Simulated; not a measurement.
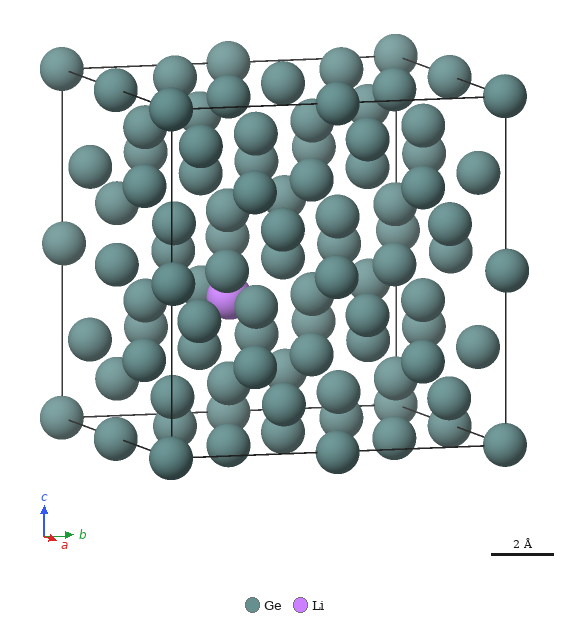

Figure 1. The starting structure (spheres-only view of the cell of the calculation, seen slightly off an axis). An atom can appear more than once, as a periodic image.

Ge$_{64}$Li: geometry relaxation (part 1 of 2)

The run: geometry relaxation of Ge$_{64}$Li (defect cell, 65 atoms in the cell). Method and program: DFT, PBEsol, PAW, plane waves.

**The input**
```yaml
crystal:
  lattice:
    - [11.351184, 0.000000, 0.000000]
    - [0.000000, 11.351184, 0.000000]
    - [0.000000, 0.000000, 11.351184]
  atoms:
    - { symbol: Ge, position: [0.998528, 0.998563, 0.000227] }
    - { symbol: Ge, position: [0.001946, 0.004175, 0.500117] }
    - { symbol: Ge, position: [0.996234, 0.498163, 0.998160] }
    - { symbol: Ge, position: [0.997172, 0.495081, 0.500569] }
    - { symbol: Ge, position: [0.499005, 0.996402, 0.997523] }
    - { symbol: Ge, position: [0.499380, 0.999537, 0.496933] }
    - { symbol: Ge, position: [0.499940, 0.497011, 0.998784] }
    - { symbol: Ge, position: [0.501233, 0.496524, 0.499036], spin: 0.091 }
    - { symbol: Ge, position: [0.122477, 0.123915, 0.121573] }
    - { symbol: Ge, position: [0.125716, 0.122330, 0.625411] }
    - { symbol: Ge, position: [0.122927, 0.626798, 0.125803] }
    - { symbol: Ge, position: [0.125244, 0.624059, 0.623916] }
    - { symbol: Ge, position: [0.626264, 0.124521, 0.127764] }
    - { symbol: Ge, position: [0.627349, 0.128784, 0.625774] }
    - { symbol: Ge, position: [0.625607, 0.622227, 0.123014] }
    - { symbol: Ge, position: [0.622814, 0.620288, 0.626000] }
    - { symbol: Ge, position: [0.255085, 0.253637, 0.996373] }
    - { symbol: Ge, position: [0.250510, 0.249850, 0.499694], spin: 0.091 }
    - { symbol: Ge, position: [0.251033, 0.753170, 0.000410] }
    - { symbol: Ge, position: [0.248620, 0.747312, 0.499654] }
    - { symbol: Ge, position: [0.750418, 0.251810, 0.998743] }
    - { symbol: Ge, position: [0.750008, 0.247535, 0.498516] }
    - { symbol: Ge, position: [0.751006, 0.748214, 0.000680] }
    - { symbol: Ge, position: [0.750603, 0.748589, 0.498851] }
    - { symbol: Ge, position: [0.375190, 0.376010, 0.128238], spin: 0.091 }
    - { symbol: Ge, position: [0.376940, 0.371788, 0.624874], spin: 0.091 }
    - { symbol: Ge, position: [0.372325, 0.876603, 0.122814] }
    - { symbol: Ge, position: [0.375976, 0.873955, 0.622892] }
    - { symbol: Ge, position: [0.875276, 0.376815, 0.125601] }
    - { symbol: Ge, position: [0.872379, 0.374743, 0.626582] }
    - { symbol: Ge, position: [0.872816, 0.872717, 0.124091] }
    - { symbol: Ge, position: [0.878134, 0.873251, 0.624277] }
    - { symbol: Ge, position: [0.250246, 0.000501, 0.253356] }
    - { symbol: Ge, position: [0.250216, 0.001385, 0.748719] }
    - { symbol: Ge, position: [0.251996, 0.499075, 0.250392], spin: 0.091 }
    - { symbol: Ge, position: [0.254055, 0.497758, 0.746509] }
    - { symbol: Ge, position: [0.747985, 0.999816, 0.252073] }
    - { symbol: Ge, position: [0.748534, 0.000735, 0.751493] }
    - { symbol: Ge, position: [0.750038, 0.500846, 0.249933] }
    - { symbol: Ge, position: [0.751153, 0.500609, 0.750951] }
    - { symbol: Ge, position: [0.376995, 0.125025, 0.375379], spin: 0.091 }
    - { symbol: Ge, position: [0.377645, 0.124172, 0.872577] }
    - { symbol: Ge, position: [0.375898, 0.625722, 0.374727], spin: 0.091 }
    - { symbol: Ge, position: [0.374558, 0.625761, 0.872120] }
    - { symbol: Ge, position: [0.875671, 0.123368, 0.374214] }
    - { symbol: Ge, position: [0.877617, 0.127327, 0.875749] }
    - { symbol: Ge, position: [0.878694, 0.626159, 0.372582] }
    - { symbol: Ge, position: [0.878510, 0.626629, 0.876644] }
    - { symbol: Ge, position: [0.999472, 0.250360, 0.251514] }
    - { symbol: Ge, position: [0.000650, 0.249049, 0.753113] }
    - { symbol: Ge, position: [0.999985, 0.752252, 0.248550] }
    - { symbol: Ge, position: [0.998707, 0.753381, 0.748057] }
    - { symbol: Ge, position: [0.502334, 0.246070, 0.249128], spin: 0.091 }
    - { symbol: Ge, position: [0.499608, 0.250612, 0.749549] }
    - { symbol: Ge, position: [0.500536, 0.751963, 0.252007] }
    - { symbol: Ge, position: [0.502018, 0.749343, 0.748656] }
    - { symbol: Ge, position: [0.124560, 0.375896, 0.374490], spin: 0.091 }
    - { symbol: Ge, position: [0.122769, 0.370836, 0.873596] }
    - { symbol: Ge, position: [0.124883, 0.876658, 0.375000] }
    - { symbol: Ge, position: [0.124946, 0.874463, 0.875632] }
    - { symbol: Ge, position: [0.624645, 0.376004, 0.376451], spin: 0.091 }
    - { symbol: Ge, position: [0.625252, 0.374611, 0.873101] }
    - { symbol: Ge, position: [0.627224, 0.874767, 0.377269] }
    - { symbol: Ge, position: [0.623939, 0.876389, 0.877006] }
    - { symbol: Li, position: [0.375166, 0.377237, 0.375749], spin: 0.091 }
  symmetry: { detect: false }
kpoints:
  mp_grid: { grid: [1, 1, 1], shift: [0.25, 0.25, 0.25] }
hamiltonian:
  xc: pbesol
magnetization:
  spin_polarized: true
scf:
  occupations: { method: fermi_dirac, width: 0.01 }
relax:
  f_tol: 0.03
  max_steps: 80
  escape_saddle: false
  adjacent_minimum: "off"
output:
  forces: true
  eigenvalues: true
  populations: true
```

Machine: 1 × NVIDIA H100 80GB HBM3, 4 threads of AMD EPYC, 65 GiB of memory available, shared host.

Launch command:
```bash
dft run in.yaml --threads 4 --pin off --max-ram 61750MiB --runs-dir r --events-out ev --progress --plain --backend cuda --devices 0, --max-vram 37GiB
```

**Log**
```
Pseudopotentials: kind: paw
Functional definition: PBEsol
  exchange = pbesol_x
  correlation = pbesol_c
Crystal: 65 atoms, lattice volume = 1462.593 Å³
Basis set: ecut = 420 eV, 28425 PW (Γ), exchange–correlation on 160×160×160 points (8 copies of the dense FFT grid, shifted against one another)
Bands: 541, of which v1, the nominal top of the filled ones, is band 450 counted from 1 (449 counted from 0)
Symmetry: 1 space group operations
k-points: 1
Non-local potential: Ge, projectors of the file, l = 0: 2, l = 1: 2, l = 2: 3, l = 3: 1
Non-local potential: Li, projectors of the file, l = 0: 3, l = 1: 2, l = 2: 1
PAW form: soft (Blöchl's): semilocal exchange-correlation on the pseudo side does not see the compensation charge
PAW frozen core: Ge, regenerated for the run's functional, and the local potential with it (the file was generated under x = pbe(κ = 0.804, μ = 0.2195149727645171), c = pbe(β = 0.06672455060314922))
PAW one-centre angular grid: Ge, 590 points (default); XC on 64 Gauss nodes
PAW one-centre angular grid: Li, 110 points (default); XC on 64 Gauss nodes
Initial density: superposition of atomic densities (chi_scale 0.1, normalization cell, long waves kept (reshape's long-wave potential 0.10 eV rms))
Starting moments: Σ|m| = 1.001 μB on 11 of 65 sites
Initial wavefunctions: pseudopotential atomic-orbital guess
Functional: x = pbesol(κ = 0.804, μ = 0.12345679012345678), c = pbesol(β = 0.046)
iter 1 solved again at ethr=2.11e-3 eV; its pass at ethr=3.10e-3 eV (dr2=1.90e1 eV) is discarded
SCF iter   1: F=—  HF=-272429.425042 eV  |F-HF|=—  |Δ(HF+E_count)|=         —  Δρ=1.76e-2 (↑1.72e-2 ↓1.76e-2)  dr2=1.90e1  dr2_m=1.78e-1  M=0.206 μB ∫|m|=0.235 μB  β_m=0.30  ethr=2.11e-3  ⟨swp⟩=1.0  Hψ=5106  notcnv=0
preconditioner: auto → Kerker (q_TF=auto, 2.516 Å⁻¹)  [metal: Δε(μ)=0.008 eV  Ē_g=22.191 eV  σ=0.010 eV  W_gap=0.21  n_scr=388 (ndim 8)  ℏωp=29.1 eV  f_vac=0.000  D(μ)=47.87/eV (n_scr^D=364)]
spin=Collinear: Kerker preconditioning applied to the charge; magnetization (m = ρ↑ − ρ↓) channel mixes plain (no charge-response kernel on spin).
SCF iter   2: F=—  HF=-272428.415374 eV  |F-HF|=—  |Δ(HF+E_count)|=    1.01e0  Δρ=1.39e-2 (↑1.35e-2 ↓1.39e-2)  dr2=1.31e1  dr2_m=8.86e-2  M=0.202 μB ∫|m|=0.228 μB  β_m=0.30  ethr=2.11e-3  ⟨swp⟩=1.0  Hψ=1082  notcnv=0
SCF iter   3: F=—  HF=-272425.902562 eV  |F-HF|=—  |Δ(HF+E_count)|=    2.51e0  Δρ=3.91e-3 (↑3.35e-3 ↓3.91e-3)  dr2=1.20e0  dr2_m=4.39e-2  M=0.194 μB ∫|m|=0.219 μB  β_m=0.30  ethr=1.46e-3  ⟨swp⟩=5.0  Hψ=1358  notcnv=0
SCF iter   4: F=—  HF=-272425.824138 eV  |F-HF|=—  |Δ(HF+E_count)|=   7.84e-2  Δρ=2.82e-3 (↑2.75e-3 ↓2.82e-3)  dr2=5.79e-1  dr2_m=2.18e-2  M=0.200 μB ∫|m|=0.224 μB  β_m=0.30  ethr=1.33e-4  ⟨swp⟩=2.0  Hψ=2081  notcnv=0  defer=87
SCF iter   5: F=—  HF=-272425.904367 eV  |F-HF|=—  |Δ(HF+E_count)|=   8.02e-2  Δρ=1.57e-3 (↑1.57e-3 ↓1.40e-3)  dr2=1.42e-1  dr2_m=1.08e-2  M=0.208 μB ∫|m|=0.233 μB  β_m=0.30  ethr=6.44e-5  ⟨swp⟩=3.0  Hψ=1985  notcnv=0  defer=174
SCF iter   6: F=—  HF=-272425.889777 eV  |F-HF|=—  |Δ(HF+E_count)|=   1.46e-2  Δρ=8.12e-4 (↑8.12e-4 ↓7.29e-4)  dr2=2.49e-2  dr2_m=5.38e-3  M=0.217 μB ∫|m|=0.243 μB  β_m=0.30  ethr=1.58e-5  ⟨swp⟩=2.5  Hψ=1814  notcnv=0  defer=174
SCF iter   7: F=—  HF=-272425.899731 eV  |F-HF|=—  |Δ(HF+E_count)|=   9.95e-3  Δρ=5.78e-4 (↑5.40e-4 ↓5.78e-4)  dr2=1.33e-2  dr2_m=2.68e-3  M=0.229 μB ∫|m|=0.256 μB  β_m=0.30  ethr=2.77e-6  ⟨swp⟩=3.0  Hψ=1815  notcnv=0  defer=174
Mixer restart at iter 7: flushing history
spin-set hold released at iteration 7 (site moments contracting): the magnetisation degrees of freedom join the quasi-Newton model from the next iteration; the mixer history was flushed
SCF iter   8: F=—  HF=-272425.897472 eV  |F-HF|=—  |Δ(HF+E_count)|=   2.26e-3  Δρ=4.03e-4 (↑3.93e-4 ↓4.03e-4)  dr2=1.09e-2  dr2_m=1.34e-3  M=0.241 μB ∫|m|=0.270 μB  β_m=0.56  ethr=1.48e-6  ⟨swp⟩=1.0  Hψ=1082  notcnv=0  defer=174
SCF iter   9: F=—  HF=-272425.898674 eV  |F-HF|=—  |Δ(HF+E_count)|=   1.20e-3  Δρ=1.24e-4 (↑1.08e-4 ↓1.24e-4)  dr2=5.09e-3  dr2_m=4.58e-5  M=0.289 μB ∫|m|=0.325 μB  β_m=0.63  ethr=1.22e-6  ⟨swp⟩=2.0  Hψ=1034  notcnv=0  defer=174
SCF iter  10: F=—  HF=-272425.898517 eV  |F-HF|=—  |Δ(HF+E_count)|=   1.57e-4  Δρ=7.46e-5 (↑7.46e-5 ↓6.77e-5)  dr2=2.01e-3  dr2_m=3.69e-5  M=0.352 μB ∫|m|=0.396 μB  β_m=0.81  ethr=5.66e-7  ⟨swp⟩=2.0  Hψ=1034  notcnv=0  defer=174
SCF iter  11: F=—  HF=-272425.898602 eV  |F-HF|=—  |Δ(HF+E_count)|=   8.48e-5  Δρ=4.80e-5 (↑4.80e-5 ↓4.38e-5)  dr2=5.94e-5  dr2_m=2.32e-5  M=0.509 μB ∫|m|=0.577 μB  β_m=0.91  ethr=2.23e-7  ⟨swp⟩=2.0  Hψ=1166  notcnv=0  defer=174
SCF iter  12: F=—  HF=-272425.898774 eV  |F-HF|=—  |Δ(HF+E_count)|=   1.72e-4  Δρ=3.67e-5 (↑3.67e-5 ↓3.54e-5)  dr2=9.87e-6  dr2_m=1.54e-5  M=0.598 μB ∫|m|=0.682 μB  β_m=0.91  ethr=2.50e-9  ⟨swp⟩=11.5  Hψ=5620  notcnv=0
SCF iter  13: F=—  HF=-272425.898856 eV  |F-HF|=—  |Δ(HF+E_count)|=   8.23e-5  Δρ=2.56e-5 (↑2.48e-5 ↓2.56e-5)  dr2=4.24e-6  dr2_m=7.58e-6  M=0.654 μB ∫|m|=0.748 μB  β_m=0.94  ethr=1.10e-9  ⟨swp⟩=6.0  Hψ=3925  notcnv=0
SCF iter  14: F=—  HF=-272425.898912 eV  |F-HF|=—  |Δ(HF+E_count)|=   5.57e-5  Δρ=8.18e-6 (↑8.18e-6 ↓7.75e-6)  dr2=4.12e-6  dr2_m=6.81e-7  M=0.712 μB ∫|m|=0.819 μB  β_m=0.97  ethr=4.71e-10  ⟨swp⟩=6.0  Hψ=3838  notcnv=0
SCF iter  15: F=—  HF=-272425.898915 eV  |F-HF|=—  |Δ(HF+E_count)|=   2.72e-6  Δρ=4.89e-6 (↑4.69e-6 ↓4.89e-6)  dr2=6.54e-7  dr2_m=2.77e-7  M=0.719 μB ∫|m|=0.829 μB  β_m=0.98  ethr=4.58e-10  ⟨swp⟩=3.0  Hψ=2214  notcnv=0
SCF iter  16: F=-272425.898916 eV  HF=-272425.898917 eV  |F-HF|=9.80e-8  |Δ(HF+E_count)|=   1.76e-6  Δρ=8.79e-7 (↑8.79e-7 ↓7.32e-7)  dr2=1.10e-7  dr2_m=6.53e-10  M=0.731 μB ∫|m|=0.843 μB  ethr=7.28e-11  ⟨swp⟩=4.0  Hψ=2758  notcnv=0
SCF 1 converged in 16 iterations: F = -272425.898916 eV  dr2 = 1.10e-7
  greatest PAW one-centre occupation: 1.000 electrons in one spin orbital (limit 2), on the Li atom at site 64 (counted from 0), in its partial waves of l = 0
relax step   1: F+E_penalty+E_count = -272425.89891648 eV  Δ(F+E_penalty+E_count) = +0.000e0 eV  max|allowed force component| = 9.288e-1 eV/Å  Δτ_max = 0.0000 Å  (16 SCF iters, dr2 threshold 2.25e-5 eV, accepted)
Initial density: handed on by an earlier stage of this run
Starting moments: Σ|m| = 1.001 μB on 11 of 65 sites; this step starts from the density that it was given
Initial wavefunctions: those handed on with the density
iter 1 solved again at ethr=1.63e-5 eV; its pass at ethr=3.10e-3 eV (dr2=1.46e-1 eV) is discarded
preconditioner: auto → Resta (q_TF=auto, 2.516 Å⁻¹)  ε∞=2.7  [insulator: Δε(μ)=0.037 eV  Ē_g=22.348 eV  σ=0.010 eV  W_gap=0.72  n_scr=388 (ndim 8)  ℏωp=29.1 eV  f_vac=0.058  D(μ)=23.77/eV (n_scr^D=122)  ε∞_Penn≈2.7]
spin=Collinear: Resta preconditioning applied to the charge; magnetization (m = ρ↑ − ρ↓) channel mixes plain (no charge-response kernel on spin).
SCF iter   6: F=-272426.568679 eV  HF=-272426.568676 eV  |F-HF|=2.96e-6  |Δ(HF+E_count)|=   1.13e-5  Δρ=1.28e-5 (↑1.16e-5 ↓1.28e-5)  dr2=7.81e-6  dr2_m=1.42e-7  M=0.724 μB ∫|m|=0.838 μB  ethr=6.00e-9  ⟨swp⟩=8.0  Hψ=4447  notcnv=0
SCF 2 converged in 6 iterations: F = -272426.568679 eV  dr2 = 7.81e-6
relax step   2: F+E_penalty+E_count = -272426.56867887 eV  Δ(F+E_penalty+E_count) = -6.698e-1 eV  max|allowed force component| = 1.770e-1 eV/Å  Δτ_max = 0.1221 Å  (6 SCF iters, dr2 threshold 5.39e-5 eV, accepted)
SCF iter   1: F=—  HF=-272426.595044 eV  |F-HF|=—  |Δ(HF+E_count)|=         —  Δρ=7.23e-4 (↑6.15e-4 ↓7.23e-4)  dr2=1.68e-2  dr2_m=5.75e-4  M=0.723 μB ∫|m|=0.838 μB  β_m=0.30  ethr=1.67e-5  ⟨swp⟩=4.0  Hψ=1864  notcnv=0  defer=174
preconditioner: auto → Resta (q_TF=auto, 2.516 Å⁻¹)  ε∞=2.7  [insulator: Δε(μ)=0.037 eV  Ē_g=22.346 eV  σ=0.010 eV  W_gap=0.72  n_scr=388 (ndim 8)  ℏωp=29.1 eV  f_vac=0.059  D(μ)=23.84/eV (n_scr^D=122)  ε∞_Penn≈2.7]
spin=Collinear: Resta preconditioning applied to the charge; magnetization (m = ρ↑ − ρ↓) channel mixes plain (no charge-response kernel on spin).
SCF iter   2: F=—  HF=-272426.592700 eV  |F-HF|=—  |Δ(HF+E_count)|=   2.34e-3  Δρ=5.19e-4 (↑4.43e-4 ↓5.19e-4)  dr2=7.40e-3  dr2_m=2.92e-4  M=0.723 μB ∫|m|=0.837 μB  β_m=0.61  ethr=1.87e-6  ⟨swp⟩=1.0  Hψ=1246  notcnv=0  defer=174
SCF iter   3: F=—  HF=-272426.593422 eV  |F-HF|=—  |Δ(HF+E_count)|=   7.22e-4  Δρ=9.12e-5 (↑8.69e-5 ↓9.12e-5)  dr2=1.14e-3  dr2_m=5.07e-6  M=0.724 μB ∫|m|=0.837 μB  β_m=0.57  ethr=8.23e-7  ⟨swp⟩=2.0  Hψ=1816  notcnv=0  defer=174
SCF iter   4: F=—  HF=-272426.592859 eV  |F-HF|=—  |Δ(HF+E_count)|=   5.63e-4  Δρ=2.70e-5 (↑2.70e-5 ↓2.66e-5)  dr2=8.90e-5  dr2_m=2.90e-7  M=0.724 μB ∫|m|=0.838 μB  β_m=0.63  ethr=1.27e-7  ⟨swp⟩=2.0  Hψ=1440  notcnv=0  defer=174
SCF iter   5: F=—  HF=-272426.592853 eV  |F-HF|=—  |Δ(HF+E_count)|=   5.69e-6  Δρ=9.70e-6 (↑9.36e-6 ↓9.70e-6)  dr2=9.00e-6  dr2_m=3.88e-8  M=0.724 μB ∫|m|=0.838 μB  β_m=0.61  ethr=9.90e-9  ⟨swp⟩=2.5  Hψ=1455  notcnv=0  defer=174
SCF iter   6: F=-272426.592853 eV  HF=-272426.592853 eV  |F-HF|=4.15e-7  |Δ(HF+E_count)|=   2.78e-7  Δρ=4.20e-6 (↑3.78e-6 ↓4.20e-6)  dr2=8.36e-7  dr2_m=1.36e-8  M=0.725 μB ∫|m|=0.838 μB  ethr=2.18e-10  ⟨swp⟩=9.0  Hψ=4177  notcnv=0
SCF 3 converged in 6 iterations: F = -272426.592853 eV  dr2 = 8.36e-7
relax step   3: F+E_penalty+E_count = -272426.59285317 eV  Δ(F+E_penalty+E_count) = -2.417e-2 eV  max|allowed force component| = 9.549e-2 eV/Å  Δτ_max = 0.0327 Å  (6 SCF iters, dr2 threshold 1.96e-6 eV, accepted)
SCF iter   1: F=—  HF=-272426.599582 eV  |F-HF|=—  |Δ(HF+E_count)|=         —  Δρ=2.43e-4 (↑2.06e-4 ↓2.43e-4)  dr2=2.17e-3  dr2_m=6.40e-5  M=0.725 μB ∫|m|=0.838 μB  β_m=0.30  ethr=2.18e-6  ⟨swp⟩=3.0  Hψ=2179  notcnv=0  defer=174
preconditioner: auto → Resta (q_TF=auto, 2.516 Å⁻¹)  ε∞=2.7  [insulator: Δε(μ)=0.037 eV  Ē_g=22.342 eV  σ=0.010 eV  W_gap=0.72  n_scr=388 (ndim 8)  ℏωp=29.1 eV  f_vac=0.059  D(μ)=23.74/eV (n_scr^D=122)  ε∞_Penn≈2.7]
spin=Collinear: Resta preconditioning applied to the charge; magnetization (m = ρ↑ − ρ↓) channel mixes plain (no charge-response kernel on spin).
SCF iter   2: F=—  HF=-272426.599330 eV  |F-HF|=—  |Δ(HF+E_count)|=   2.53e-4  Δρ=1.74e-4 (↑1.49e-4 ↓1.74e-4)  dr2=9.47e-4  dr2_m=3.26e-5  M=0.725 μB ∫|m|=0.838 μB  β_m=0.61  ethr=2.41e-7  ⟨swp⟩=1.0  Hψ=1246  notcnv=0  defer=174
SCF iter   3: F=—  HF=-272426.600640 eV  |F-HF|=—  |Δ(HF+E_count)|=   1.31e-3  Δρ=2.96e-5 (↑2.81e-5 ↓2.96e-5)  dr2=1.22e-4  dr2_m=5.74e-7  M=0.725 μB ∫|m|=0.838 μB  β_m=0.58  ethr=1.05e-7  ⟨swp⟩=2.0  Hψ=1808  notcnv=0  defer=174
SCF iter   4: F=—  HF=-272426.600321 eV  |F-HF|=—  |Δ(HF+E_count)|=   3.18e-4  Δρ=9.82e-6 (↑9.82e-6 ↓9.56e-6)  dr2=1.17e-5  dr2_m=4.18e-8  M=0.725 μB ∫|m|=0.838 μB  β_m=0.62  ethr=1.36e-8  ⟨swp⟩=2.0  Hψ=1440  notcnv=0  defer=174
SCF iter   5: F=—  HF=-272426.600321 eV  |F-HF|=—  |Δ(HF+E_count)|=   7.62e-7  Δρ=3.35e-6 (↑3.25e-6 ↓3.35e-6)  dr2=1.07e-6  dr2_m=4.44e-9  M=0.725 μB ∫|m|=0.838 μB  β_m=0.60  ethr=1.31e-9  ⟨swp⟩=2.0  Hψ=1455  notcnv=0  defer=174
SCF iter   6: F=—  HF=-272426.600321 eV  |F-HF|=—  |Δ(HF+E_count)|=   5.77e-8  Δρ=1.50e-6 (↑1.36e-6 ↓1.50e-6)  dr2=1.05e-7  dr2_m=1.57e-9  M=0.725 μB ∫|m|=0.838 μB  β_m=0.77  ethr=1.19e-10  ⟨swp⟩=2.0  Hψ=1806  notcnv=0  defer=174
SCF iter   7: F=-272426.600321 eV  HF=-272426.600321 eV  |F-HF|=5.01e-9  |Δ(HF+E_count)|=   6.24e-8  Δρ=3.84e-7 (↑3.81e-7 ↓3.84e-7)  dr2=9.00e-9  dr2_m=3.05e-11  M=0.725 μB ∫|m|=0.838 μB  ethr=1.11e-11  ⟨swp⟩=8.0  Hψ=3643  notcnv=0
SCF 4 converged in 7 iterations: F = -272426.600321 eV  dr2 = 9.00e-9
relax step   4: F+E_penalty+E_count = -272426.60032071 eV  Δ(F+E_penalty+E_count) = -7.468e-3 eV  max|allowed force component| = 1.088e-2 eV/Å  Δτ_max = 0.0121 Å  (7 SCF iters, accepted)
```

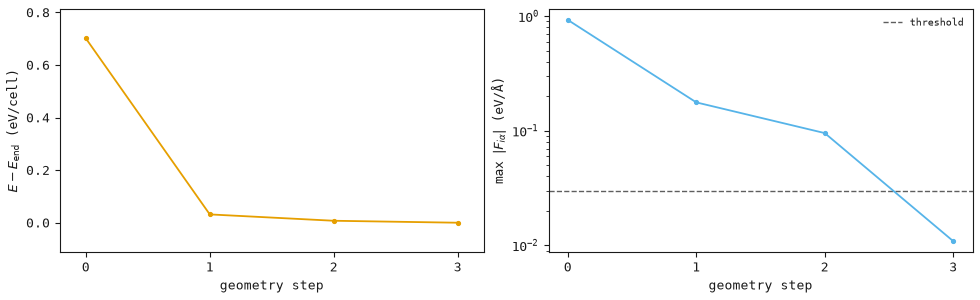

Figure 2. Progress of the relaxation, step by step (the first geometry is step 0 here and step 1 in the log).

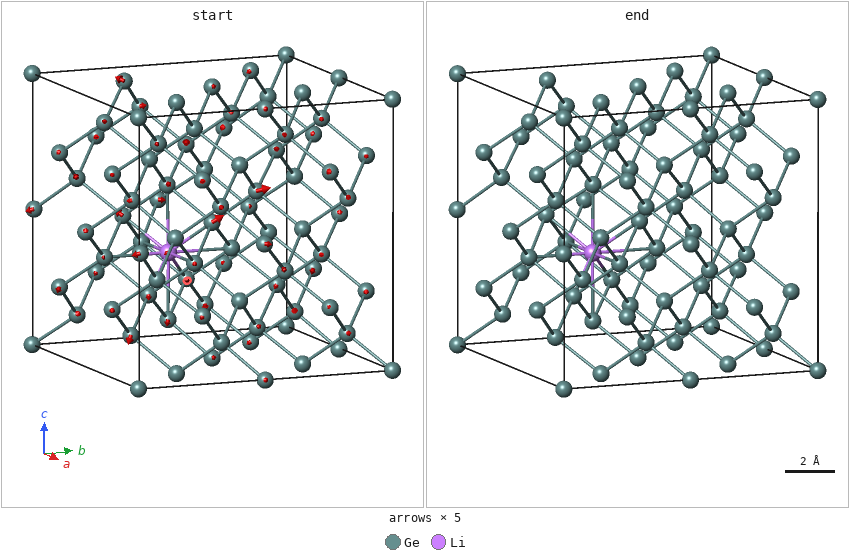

Figure 3. Before (left) and after (right) the relaxation, at one scale (ball-and-stick view of the cell of the calculation, seen slightly off an axis). The red arrows give the displacements, magnified 5 times. The largest move is that of Ge16, 0.13 Å. By element the largest moves are Ge 0.13 Å, Li 0.04 Å. The cell doesn't change. Among the contacts that change: Ge8–Li65 2.417 → 2.567 Å, Ge35–Li65 2.427 → 2.535 Å, Ge8–Ge61 2.402 → 2.494 Å, Ge9–Ge17 2.540 → 2.449 Å. Among the angles that change: Ge16–Ge56–Ge64 111.8° → 107.1°, Ge8–Ge43–Ge35 108.0° → 112.6°, Ge7–Ge25–Ge17 105.7° → 110.2°. After 3 geometry steps the energy has fallen by 0.701 eV per cell of the calculation. The largest force component goes from 0.93 to 0.011 eV/Å. (Atoms are counted from 1 in the order of the input.)

Timing: the PBEsol relaxation behind this (65 atoms in its input) needed 15 s (wall time) on one NVIDIA H100 GPU, with 4 threads of AMD EPYC 7R13. The machine was shared with other jobs. The program was a development build.
